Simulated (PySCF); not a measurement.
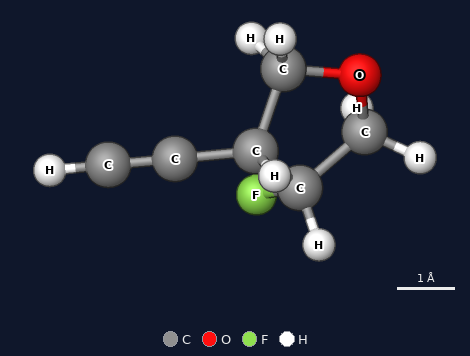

The structure (ball-and-stick view, seen at a tilt).

# Spin–spin coupling calculation, with input and output: C6H7FO

- system: C6H7FO
- method: CAM-B3LYP/6-31++G** indirect spin-spin coupling, non-relativistic, gas phase (PySCF 2.14.0)

The geometry comes from this level: GFN2-xTB.

### Output
```
coarse grid: 13032 points
cycle   1  E = -407.6029002259  dE =  1.453e+00  |g| = 7.345e-01  |ddm| = 2.423e+01
cycle   2  E = -407.5553088317  dE =  4.759e-02  |g| = 9.447e-01  |ddm| = 4.106e+01
cycle   3  E = -407.7106063316  dE = -1.553e-01  |g| = 7.527e-02  |ddm| = 2.475e+01
cycle   4  E = -407.7114424741  dE = -8.361e-04  |g| = 4.697e-02  |ddm| = 3.479e+00
cycle   5  E = -407.7119330842  dE = -4.906e-04  |g| = 1.588e-02  |ddm| = 2.254e-01
cycle   6  E = -407.7119913452  dE = -5.826e-05  |g| = 3.362e-03  |ddm| = 1.034e-01
cycle   7  E = -407.7119943269  dE = -2.982e-06  |g| = 6.072e-04  |ddm| = 9.968e-02
final grid: 127664 points
cycle   8  E = -407.6635342625  dE = -2.448e-05  |g| = 4.481e-03  |ddm| = 5.759e-01
cycle   9  E = -407.6635333492  dE =  9.133e-07  |g| = 5.406e-03  |ddm| = 7.450e-02
cycle  10  E = -407.6635383769  dE = -5.028e-06  |g| = 4.860e-04  |ddm| = 5.011e-02
cycle  11  E = -407.6635384204  dE = -4.344e-08  |g| = 1.935e-04  |ddm| = 1.247e-02
cycle  12  E = -407.6635384270  dE = -6.616e-09  |g| = 9.968e-05  |ddm| = 3.979e-03
cycle  13  E = -407.6635384293  dE = -2.362e-09  |g| = 1.808e-05  |ddm| = 1.567e-03
cycle  14  E = -407.6635384294  dE = -8.322e-11  |g| = 3.857e-06  |ddm| = 3.236e-04
```

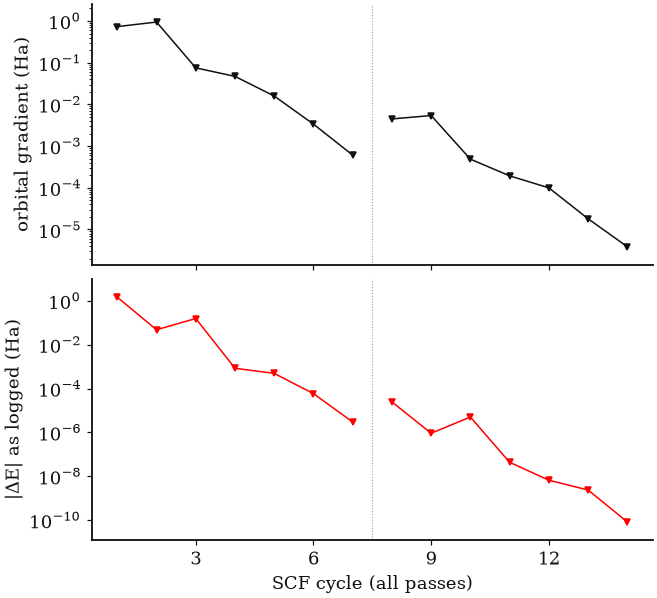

Convergence of the self-consistent field: orbital gradient and size of the energy change against the SCF cycle. The dotted line marks the change from a coarse to the final integration grid. The first 7 cycles use a coarse grid, the final grid takes over at cycle 8, and the field converges after 14 cycles in all.

```
converged SCF energy = -407.6635384294

Indirect spin-spin couplings (Hz)
  i      j    bonds     total        FC       PSO       DSO        SD
  0 C    1 C    1    177.572   171.782     5.679     0.111         -
  0 C    2 C    2      6.336     6.613    -0.166    -0.110         -
  0 C    3 C    3      3.890     3.935    -0.004    -0.040         -
  0 C    4 O    4     -0.184    -0.156    -0.069     0.041         -
  0 C    6 C    3      2.686     2.677     0.058    -0.049         -
  0 C    7 F    4      1.911     2.337    -0.422    -0.031     0.027
  0 C    8 H    1    241.241   242.445    -1.726     0.522         -
  0 C    9 H    3      5.822     5.646     0.577    -0.401         -
  0 C   10 H    4     -0.305    -0.259     0.151    -0.197         -
  0 C   11 H    4     -0.355    -0.279    -0.037    -0.040         -
  0 C   14 H    4     -0.248    -0.175     0.182    -0.256         -
  1 C    2 C    1     87.857    89.081    -1.528     0.303         -
  1 C    3 C    2     -0.376    -0.410    -0.033     0.066         -
  1 C    4 O    3     -1.380    -1.441     0.030     0.031         -
  1 C    5 C    3      1.798     1.792     0.050    -0.043         -
  1 C    6 C    2     -3.471    -3.479    -0.063     0.071         -
  1 C    7 F    3      7.253     8.041    -0.970     0.252    -0.069
  1 C    8 H    2     36.971    33.241     4.901    -1.171         -
  1 C    9 H    2    -11.914   -11.774    -0.173     0.034         -
  1 C   10 H    3      0.567     0.533     0.044    -0.009         -
  1 C   11 H    3      2.821     2.637    -0.101     0.285         -
  1 C   13 H    4     -0.501    -0.414     0.241    -0.328         -
  1 C   14 H    3      0.362     0.345     0.102    -0.085         -
  2 C    3 C    1     55.417    55.564    -0.448     0.301         -
  2 C    4 O    2     -1.384    -1.800     0.443    -0.027         -
  2 C    5 C    2      5.095     5.161    -0.128     0.063         -
  2 C    6 C    1     65.370    65.770    -0.739     0.339         -
  2 C    7 F    2     19.569    18.305    -0.155     0.108     1.311
  2 C    8 H    3      3.907     4.035     0.291    -0.419         -
  2 C    9 H    1    163.978   162.266     0.485     1.227         -
  2 C   10 H    2     -0.992    -0.965    -0.016    -0.010         -
  2 C   11 H    2      0.134     0.168    -0.115     0.081         -
  2 C   12 H    3      0.032     0.098     0.170    -0.236         -
  2 C   13 H    3      3.090     3.165     0.202    -0.276         -
  2 C   14 H    2      0.991     1.031    -0.092     0.052         -
  3 C    4 O    1     10.334    10.637    -0.156    -0.147         -
  3 C    5 C    2     -1.644    -1.389    -0.272     0.016         -
  3 C    6 C    2      0.697     0.762    -0.149     0.084         -
  3 C    7 F    3     -1.091    -1.008     0.104    -0.061    -0.125
  3 C    8 H    4     -2.218    -2.121     0.118    -0.214         -
  3 C    9 H    2     -4.611    -4.567    -0.095     0.051         -
  3 C   10 H    1    165.795   164.857    -0.106     1.044         -
  3 C   11 H    1    163.484   162.484    -0.123     1.123         -
  3 C   12 H    3     -0.191    -0.099     0.034    -0.126         -
  3 C   13 H    3      6.340     6.545     0.355    -0.561         -
  3 C   14 H    3      3.218     3.317     0.287    -0.387         -
  4 O    5 C    1     10.379    10.990    -0.463    -0.148         -
  4 O    6 C    2     -0.418    -0.719     0.326    -0.026         -
  4 O    7 F    3      4.255     1.974     2.146     0.137    -0.003
  4 O    9 H    3      0.198     0.181     0.007     0.010         -
  4 O   10 H    2    -10.270    -9.841    -0.474     0.045         -
  4 O   11 H    2     -3.114    -2.858    -0.330     0.074         -
  4 O   12 H    2     -4.117    -3.816    -0.368     0.067         -
  4 O   13 H    2    -10.329    -9.882    -0.491     0.043         -
  4 O   14 H    3     -1.139    -1.226    -0.082     0.169         -
  5 C    6 C    1     61.633    62.146    -0.832     0.318         -
  5 C    7 F    2     27.762    27.592    -0.638     0.105     0.703
  5 C    9 H    3      0.161     0.180     0.107    -0.126         -
  5 C   10 H    3      8.103     8.321     0.365    -0.583         -
  5 C   11 H    3      0.180     0.255    -0.050    -0.024         -
  5 C   12 H    1    164.200   163.207    -0.137     1.131         -
  5 C   13 H    1    162.096   161.081    -0.037     1.052         -
  5 C   14 H    2      3.168     3.274    -0.101    -0.006         -
  6 C    7 F    1   -166.791  -203.440    19.494     1.056    16.098
  6 C    8 H    4     -1.612    -1.501     0.145    -0.255         -
  6 C    9 H    2     -0.922    -1.010    -0.093     0.182         -
  6 C   10 H    3      5.595     5.717     0.254    -0.376         -
  6 C   11 H    3      1.571     1.610    -0.091     0.052         -
  6 C   12 H    2     -3.940    -4.005    -0.046     0.111         -
  6 C   13 H    2      1.376     1.480    -0.148     0.044         -
  6 C   14 H    1    175.563   174.717    -0.454     1.300         -
  7 F    8 H    5     -1.456    -1.065     0.123    -0.546     0.031
  7 F    9 H    3     17.548    19.239     0.137    -1.611    -0.217
  7 F   10 H    4     -0.210     0.388     1.034    -1.517    -0.115
  7 F   11 H    4      0.322     0.247    -0.126     0.393    -0.193
  7 F   12 H    3     28.936    29.363    -0.591     0.976    -0.812
  7 F   13 H    3     16.402    17.081     0.798    -1.224    -0.253
  7 F   14 H    2     52.414    50.348     6.034    -0.580    -3.387
  8 H    9 H    4     -3.851    -3.346     0.973    -1.477         -
  8 H   10 H    5     -0.191     0.146     0.530    -0.866         -
  8 H   12 H    6     -0.373    -0.081     0.521    -0.813         -
  8 H   13 H    6     -0.406    -0.052     0.712    -1.066         -
  8 H   14 H    5     -0.254     0.137     0.636    -1.028         -
  9 H   10 H    3      7.104     6.911    -0.148     0.342         -
  9 H   11 H    3      9.246    10.048     1.693    -2.495         -
  9 H   12 H    4     -0.867    -0.265     1.439    -2.041         -
  9 H   14 H    3      6.800     6.401    -0.449     0.848         -
 10 H   11 H    2    -10.164    -9.739     1.514    -1.939         -
 10 H   12 H    4     -1.362    -0.714     1.414    -2.062         -
 10 H   13 H    4     -0.617    -0.015     1.434    -2.036         -
 11 H   12 H    4      0.352     0.097    -0.587     0.842         -
 11 H   13 H    4     -1.308    -0.619     1.473    -2.162         -
 11 H   14 H    4     -1.004    -0.374     1.388    -2.018         -
 12 H   13 H    2    -12.478   -12.058     1.501    -1.921         -
 12 H   14 H    3      2.501     3.130     1.317    -1.946         -
 13 H   14 H    3      6.308     6.046    -0.329     0.590         -
```

The run was set up as follows.

### Input file
```
{"job": {"kind": "j", "xc": "CAM-B3LYP", "basis": "6-31++G**"}, "charge": 0, "multiplicity": 1}
C      2.607713    -0.057420    -1.374466
C      1.461959     0.111230    -1.075212
C      0.085122     0.295976    -0.678405
C     -0.098652     1.273638     0.499039
O     -1.360646     0.946573     1.032216
C     -1.451395    -0.460592     1.039641
C     -0.581135    -0.982265    -0.121614
F      0.350246    -1.871570     0.364201
H      3.608952    -0.199424    -1.652010
H     -0.502125     0.647291    -1.533242
H     -0.118856     2.319819     0.196564
H      0.696978     1.116885     1.241797
H     -1.053343    -0.872851     1.977289
H     -2.504030    -0.728727     0.943904
H     -1.145200    -1.530574    -0.881614
```

The first line tells a small driver script what to run in PySCF; the rest is the geometry in Å.

Run as:
```bash
OMP_NUM_THREADS=1 python <driver script> task.json out
```

### Summary

| quantity | value |
| --- | --- |
| outcome | converged |
| total energy | −407.663538 hartree |
| HOMO | −9.08 eV |
| LUMO | 0.31 eV |
| dipole moment | 1.12 D |
| hardware | 1 CPU thread, shared host |
| wall time | 39 s |
| peak memory | 0.93 GiB |

### Remarks

Settings chosen away from the usual ones: CAM-B3LYP/6-31++G**.

Hardware: one thread of Arm Neoverse V2. The machine was shared with other jobs.
